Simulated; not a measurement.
# Nudged elastic band, with input and output: BH2Cl2F

System: BH2Cl2F.
Method: RKS B3LYP-D4/cc-pVDZ.

One setting was made poor on purpose. It belongs to a series of runs on one base structure; here: band between the two ends. Figures and captions count atoms from 1; the log counts them from 0 in places.

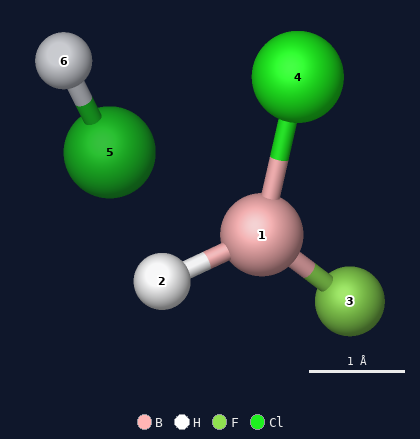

Fig. 1: The input geometry (ball-and-stick view, seen at a tilt; atoms are numbered from 1 in the order of the input). Bond lengths as drawn: B–Cl 1.77 Å, B–F 1.32 Å, B–H 1.20 Å and Cl–H 1.30 Å.

Input:
```yaml
crystal:
  periodic: [false, false, false]
  atoms:
    - { symbol: B, position_ang: [0.041478, 0.422738, -0.186019] }
    - { symbol: H, position_ang: [0.28727, 0.913488, 0.877656] }
    - { symbol: F, position_ang: [1.005912, 0.146353, -1.05121] }
    - { symbol: Cl, position_ang: [-1.632289, 0.124878, -0.670462] }
    - { symbol: Cl, position_ang: [0.322627, -2.372231, 1.457122] }
    - { symbol: H, position_ang: [-0.887596, -2.135024, 1.862612] }
basis:
  gaussian: { orbitals: cc-pVDZ }
hamiltonian:
  xc: b3lyp
  dispersion: d4
neb:
  order_check: false
  images: 1
  f_tol: 0.05
  max_iterations: 60
  climbing: true
  final_atoms:
    - { symbol: B, position_ang: [-0.01053996, -0.74137567, -0.57758802] }
    - { symbol: H, position_ang: [-0.03879572, 0.44198618, 2.19810331] }
    - { symbol: F, position_ang: [0.92628428, 0.18913487, -0.47211364] }
    - { symbol: Cl, position_ang: [-1.62012713, -0.27832447, -1.10303153] }
    - { symbol: Cl, position_ang: [0.3913949, -2.40802931, -0.19972286] }
    - { symbol: H, position_ang: [-0.51081436, -0.10318961, 2.44405174] }
  initial_path:
    images:
      - { positions_ang: [[0.041478, 0.422738, -0.186019], [0.28727, 0.913488, 0.877656], [1.005912, 0.146353, -1.05121], [-1.632289, 0.124878, -0.670462], [0.322627, -2.372231, 1.457122], [-0.887596, -2.135024, 1.862612]] }
      - { positions_ang: [[-0.05439639, -0.01440572, -0.0331491], [0.03672814, 0.07253482, 1.50169215], [1.04524915, 0.0184695, -0.76251631], [-1.71402434, -0.16574018, -0.85916944], [-0.15824782, -2.01695315, 0.76983946], [-0.01790675, -0.79370326, 1.67300223]] }
      - { positions_ang: [[-0.01053996, -0.74137567, -0.57758802], [-0.03879572, 0.44198618, 2.19810331], [0.92628428, 0.18913487, -0.47211364], [-1.62012713, -0.27832447, -1.10303153], [0.3913949, -2.40802931, -0.19972286], [-0.51081436, -0.10318961, 2.44405174]] }
```

Command:
```bash
dft run input.yaml --threads 1 --pin off --max-ram 2048MiB --backend cpu --events-out ev --progress --plain --runs-dir out
```

Output:
```
Engine: dft, aarch64-unknown-linux-gnu
Functional definition: B3LYP
  parameter a0 = 0.2
  parameter ax = 0.72
  parameter ac = 0.81
  exchange = (1 - a0 - ax)*slater_x + ax*b88_x + a0*exact_x
  correlation = (1 - ac)*vwn_rpa_c + ac*lyp_c
809 factors; integrals over basis functions are off by at most 3.5e-4 eV
mean field evaluation 1: about -28473.7107 eV, gradient 2.5e1 eV
mean field evaluation 2: about -28472.6788 eV, gradient 3.8e1 eV
mean field evaluation 4: about -28474.8330 eV, gradient 7.0e-1 eV
mean field evaluation 8: about -28474.8671 eV, gradient 4.4e-2 eV
mean field -28474.86712120 eV, -1046.4320657458 hartree, gradient 2.8e-5 eV, S^2 0.000000; 0 other end points of the search recorded, 0 dependent functions left out
the calculation of the forces begins
reference -28474.86733978 eV, -1046.4320737787 hartree; 25, 25 occupied and 49, 49 virtual orbitals, 809 factors
805 factors; integrals over basis functions are off by at most 1.2e-3 eV
mean field evaluation 16: about -28472.9626 eV, gradient 4.0e1 eV
mean field -28475.37419965 eV, -1046.4507005353 hartree, gradient 2.4e-5 eV, S^2 0.000000; 0 other end points of the search recorded, 0 dependent functions left out
the calculation of the forces begins
reference -28475.37442452 eV, -1046.4507087990 hartree; 25, 25 occupied and 49, 49 virtual orbitals, 805 factors
NEB end point (image 0): max|allowed force component| = 2.263e-2 eV/Å (the criterion of neb.relax_end_points is 1.000e-2)
NEB end point (image 2): max|allowed force component| = 1.779e-2 eV/Å (the criterion of neb.relax_end_points is 1.000e-2)
809 factors; integrals over basis functions are off by at most 1.8e-3 eV
mean field evaluation 32: about -28472.1751 eV, gradient 6.0e-1 eV
mean field -28472.21317923 eV, -1046.3345351774 hartree, gradient 1.6e-5 eV, S^2 0.000000; 0 other end points of the search recorded, 0 dependent functions left out
the calculation of the forces begins
reference -28472.21338652 eV, -1046.3345427951 hartree; 25, 25 occupied and 49, 49 virtual orbitals, 809 factors
NEB iter   1: max|band force component| = 3.608e0 eV/Å  barrier→ = 2.5994 eV  barrier← = 3.1356 eV  Δτ_max = 0.1969 Å  (75 SCF iters)
these checks for a lower state are left out or cut short: starts, cluster_reference, orbital_swaps, neighbouring_geometries, increment
810 factors; integrals over basis functions are off by at most 1.2e-3 eV
mean field -28473.42175023 eV, -1046.3789493426 hartree, gradient 7.5e-6 eV, S^2 0.000000; 0 other end points of the search recorded, 0 dependent functions left out
the calculation of the forces begins
reference -28473.42195531 eV, -1046.3789568789 hartree; 25, 25 occupied and 49, 49 virtual orbitals, 810 factors
NEB iter   2: max|band force component| = 1.129e0 eV/Å  barrier→ = 1.3960 eV  barrier← = 1.9322 eV  Δτ_max = 0.2000 Å  (34 SCF iters)
these checks for a lower state are left out or cut short: starts, cluster_reference, orbital_swaps, neighbouring_geometries, increment
810 factors; integrals over basis functions are off by at most 9.7e-4 eV
mean field -28473.65738933 eV, -1046.3876089199 hartree, gradient 2.3e-5 eV, S^2 0.000000; 0 other end points of the search recorded, 0 dependent functions left out
the calculation of the forces begins
reference -28473.65758950 eV, -1046.3876162758 hartree; 25, 25 occupied and 49, 49 virtual orbitals, 810 factors
NEB iter   3: max|band force component| = 9.490e-1 eV/Å  barrier→ = 1.1684 eV  barrier← = 1.7045 eV  Δτ_max = 0.0559 Å  (28 SCF iters)
these checks for a lower state are left out or cut short: starts, cluster_reference, orbital_swaps, neighbouring_geometries, increment
810 factors; integrals over basis functions are off by at most 1.1e-3 eV
mean field evaluation 64: about -28473.7344 eV, gradient 2.4e-5 eV
mean field -28473.73436726 eV, -1046.3904378066 hartree, gradient 2.4e-5 eV, S^2 0.000000; 0 other end points of the search recorded, 0 dependent functions left out
the calculation of the forces begins
reference -28473.73456981 eV, -1046.3904452501 hartree; 25, 25 occupied and 49, 49 virtual orbitals, 810 factors
NEB iter   4: max|band force component| = 3.805e-1 eV/Å  barrier→ = 1.0902 eV  barrier← = 1.6264 eV  CI = image 1  Δτ_max = 0.0825 Å  (28 SCF iters)
these checks for a lower state are left out or cut short: starts, cluster_reference, orbital_swaps, neighbouring_geometries, increment
810 factors; integrals over basis functions are off by at most 1.2e-3 eV
mean field -28473.73265786 eV, -1046.3903749872 hartree, gradient 1.2e-5 eV, S^2 0.000000; 0 other end points of the search recorded, 0 dependent functions left out
the calculation of the forces begins
reference -28473.73285874 eV, -1046.3903823695 hartree; 25, 25 occupied and 49, 49 virtual orbitals, 810 factors
NEB iter   5: max|band force component| = 4.424e-1 eV/Å  barrier→ = 1.0902 eV  barrier← = 1.6263 eV  CI = image 1  Δτ_max = 0.0291 Å  (29 SCF iters)
these checks for a lower state are left out or cut short: starts, cluster_reference, orbital_swaps, neighbouring_geometries, increment
810 factors; integrals over basis functions are off by at most 1.1e-3 eV
mean field -28473.74067381 eV, -1046.3906695680 hartree, gradient 7.0e-6 eV, S^2 0.000000; 0 other end points of the search recorded, 0 dependent functions left out
the calculation of the forces begins
reference -28473.74087550 eV, -1046.3906769799 hartree; 25, 25 occupied and 49, 49 virtual orbitals, 810 factors
NEB iter   6: max|band force component| = 1.959e-1 eV/Å  barrier→ = 1.0826 eV  barrier← = 1.6188 eV  CI = image 1  Δτ_max = 0.0082 Å  (29 SCF iters)
these checks for a lower state are left out or cut short: starts, cluster_reference, orbital_swaps, neighbouring_geometries, increment
810 factors; integrals over basis functions are off by at most 1.1e-3 eV
mean field -28473.74257432 eV, -1046.3907394102 hartree, gradient 7.5e-6 eV, S^2 0.000000; 0 other end points of the search recorded, 0 dependent functions left out
the calculation of the forces begins
reference -28473.74277588 eV, -1046.3907468174 hartree; 25, 25 occupied and 49, 49 virtual orbitals, 810 factors
NEB iter   7: max|band force component| = 1.515e-1 eV/Å  barrier→ = 1.0806 eV  barrier← = 1.6167 eV  CI = image 1  Δτ_max = 0.0072 Å  (31 SCF iters)
these checks for a lower state are left out or cut short: starts, cluster_reference, orbital_swaps, neighbouring_geometries, increment
810 factors; integrals over basis functions are off by at most 1.1e-3 eV
mean field -28473.74365107 eV, -1046.3907789801 hartree, gradient 8.7e-6 eV, S^2 0.000000; 0 other end points of the search recorded, 0 dependent functions left out
the calculation of the forces begins
reference -28473.74385271 eV, -1046.3907863903 hartree; 25, 25 occupied and 49, 49 virtual orbitals, 810 factors
NEB iter   8: max|band force component| = 1.030e-1 eV/Å  barrier→ = 1.0795 eV  barrier← = 1.6157 eV  CI = image 1  Δτ_max = 0.0037 Å  (24 SCF iters)
these checks for a lower state are left out or cut short: starts, cluster_reference, orbital_swaps, neighbouring_geometries, increment
810 factors; integrals over basis functions are off by at most 1.1e-3 eV
mean field evaluation 96: about -28473.7441 eV, gradient 2.0e-4 eV
mean field -28473.74405789 eV, -1046.3907939305 hartree, gradient 1.6e-5 eV, S^2 0.000000; 0 other end points of the search recorded, 0 dependent functions left out
the calculation of the forces begins
reference -28473.74425955 eV, -1046.3908013413 hartree; 25, 25 occupied and 49, 49 virtual orbitals, 810 factors
NEB iter   9: max|band force component| = 7.478e-2 eV/Å  barrier→ = 1.0791 eV  barrier← = 1.6153 eV  CI = image 1  Δτ_max = 0.0030 Å  (22 SCF iters)
these checks for a lower state are left out or cut short: starts, cluster_reference, orbital_swaps, neighbouring_geometries, increment
810 factors; integrals over basis functions are off by at most 1.1e-3 eV
mean field -28473.74431167 eV, -1046.3908032568 hartree, gradient 1.4e-5 eV, S^2 0.000000; 0 other end points of the search recorded, 0 dependent functions left out
the calculation of the forces begins
reference -28473.74451336 eV, -1046.3908106689 hartree; 25, 25 occupied and 49, 49 virtual orbitals, 810 factors
NEB iter  10: max|band force component| = 5.086e-2 eV/Å  barrier→ = 1.0789 eV  barrier← = 1.6151 eV  CI = image 1  Δτ_max = 0.0026 Å  (23 SCF iters)
these checks for a lower state are left out or cut short: starts, cluster_reference, orbital_swaps, neighbouring_geometries, increment
810 factors; integrals over basis functions are off by at most 1.1e-3 eV
mean field -28473.74447446 eV, -1046.3908092391 hartree, gradient 1.1e-5 eV, S^2 0.000000; 0 other end points of the search recorded, 0 dependent functions left out
the calculation of the forces begins
reference -28473.74467618 eV, -1046.3908166524 hartree; 25, 25 occupied and 49, 49 virtual orbitals, 810 factors
810 factors; integrals over basis functions are off by at most 1.1e-3 eV
mean field -28473.74447446 eV, -1046.3908092391 hartree, gradient 1.1e-5 eV, S^2 0.000000; 1 other end points of the search recorded, 0 dependent functions left out
the calculation of the forces begins
reference -28473.74467618 eV, -1046.3908166524 hartree; 25, 25 occupied and 49, 49 virtual orbitals, 810 factors
NEB iter  11: max|band force component| = 3.070e-2 eV/Å  barrier→ = 1.0788 eV  barrier← = 1.6150 eV  CI = image 1  Δτ_max = 0.0000 Å  (49 SCF iters)
```

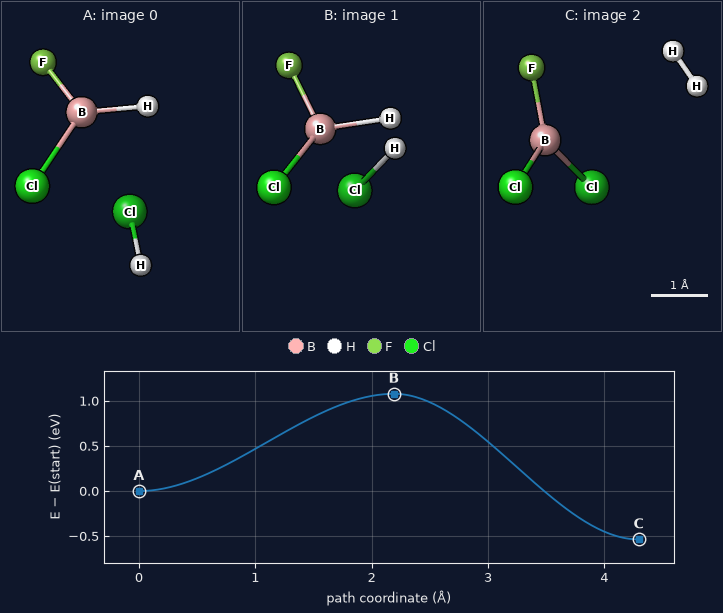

Fig. 2: Images of the last band (counted from 0; ball-and-stick, seen at a tilt) above the energy along the path; the line is a cubic interpolation that uses the forces. The highest image is number 1, 1.079 eV above the start and 1.615 eV above the end (the climbing image); the end lies 0.536 eV below the start. The path is 4.29 Å long. The band converged in 11 iterations.

```
Total energy: -28473.95347573 eV, -1046.3984898942 hartree
Atom 0 at    -0.106895    -0.246193     0.052561 Å, force    -0.030686     0.005112    -0.025229 eV/Å
Atom 1 at    -0.094923     0.273929     1.267437 Å, force     0.002151     0.003163     0.004583 eV/Å
Atom 2 at     1.040170    -0.006883    -0.588429 Å, force     0.027636     0.001099     0.011467 eV/Å
Atom 3 at    -1.673624     0.053206    -0.724696 Å, force    -0.004130    -0.003101     0.011111 eV/Å
Atom 4 at    -0.005758    -2.217405     0.843489 Å, force    -0.001109    -0.004447     0.006806 eV/Å
Atom 5 at    -0.021567    -0.756451     1.439337 Å, force     0.006138    -0.001827    -0.008738 eV/Å
Dipole moment:     0.004537     0.146433     0.353865 e Å
this run last wrote the band of iteration 11 to [file]
```

The last band as extended XYZ (Å, eV, eV/Å):
```
6
Properties=species:S:1:pos:R:3:forces:R:3 image=0 energy=-28475.03207
B     0.0415    0.4227   -0.1860    0.0134   0.0026  -0.0087
H     0.2873    0.9135    0.8777    0.0050  -0.0014  -0.0036
F     1.0059    0.1464   -1.0512   -0.0160   0.0017   0.0079
Cl   -1.6323    0.1249   -0.6705    0.0037  -0.0071   0.0098
Cl    0.3226   -2.3722    1.4571   -0.0226   0.0143   0.0155
H    -0.8876   -2.1350    1.8626    0.0166  -0.0101  -0.0209
6
Properties=species:S:1:pos:R:3:forces:R:3 image=1 energy=-28473.95327
B    -0.1069   -0.2462    0.0526   -0.0307   0.0051  -0.0252
H    -0.0949    0.2739    1.2674    0.0022   0.0032   0.0046
F     1.0402   -0.0069   -0.5884    0.0276   0.0011   0.0115
Cl   -1.6736    0.0532   -0.7247   -0.0041  -0.0031   0.0111
Cl   -0.0058   -2.2174    0.8435   -0.0011  -0.0044   0.0068
H    -0.0216   -0.7565    1.4393    0.0061  -0.0018  -0.0087
6
Properties=species:S:1:pos:R:3:forces:R:3 image=2 energy=-28475.56825
B    -0.0105   -0.7414   -0.5776   -0.0040  -0.0045   0.0020
H    -0.0388    0.4420    2.1981   -0.0104  -0.0173   0.0081
F     0.9263    0.1891   -0.4721    0.0005  -0.0009   0.0000
Cl   -1.6201   -0.2783   -1.1030    0.0019  -0.0008  -0.0008
Cl    0.3914   -2.4080   -0.1997    0.0010   0.0057  -0.0022
H    -0.5108   -0.1032    2.4441    0.0109   0.0178  -0.0071
```

Summary:

```json
{"quantity": "outcome", "value": "converged"}
{"quantity": "highest image above the start", "value": "1.079 eV"}
{"quantity": "highest image above the end", "value": "1.615 eV"}
{"quantity": "hardware", "value": "1 thread of Arm Neoverse V2, 24 GiB of memory available, shared host"}
{"quantity": "wall time", "value": "37 s"}
{"quantity": "peak memory", "value": "0.14 GiB"}
```

A deliberately poor setting: few images. Whether the highest image is a saddle point, and of what order, was not checked.
